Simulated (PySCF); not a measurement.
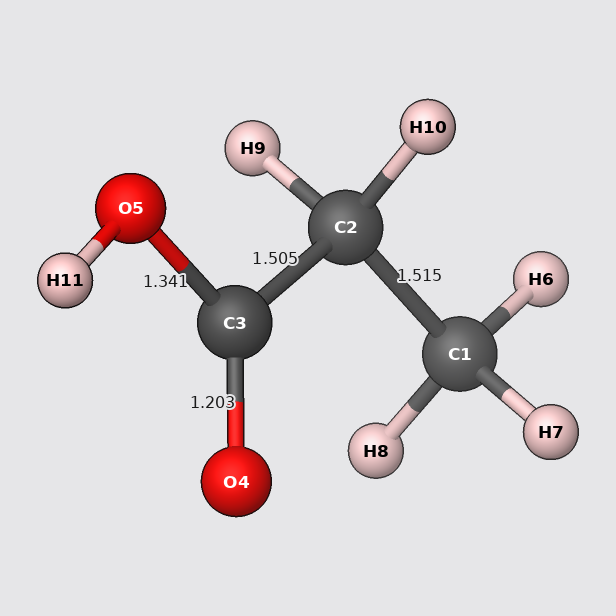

Bond lengths are marked in Å; every bond is drawn as one stick. Computed geometry: PBE0-D3(BJ)/def2-SVP optimisation. No frequency run is at hand to confirm it as a minimum.

Assign a bond order to each marked bond.

C1–C2 single; C2–C3 single; C3–O4 double; C3–O5 single.

Write the SMILES.

CCC(=O)O

Timing: the PBE0-D3(BJ)/def2-SVP geometry optimisation behind this (11 atoms in its input) took 80 s of wall time on one thread (processor not recorded).
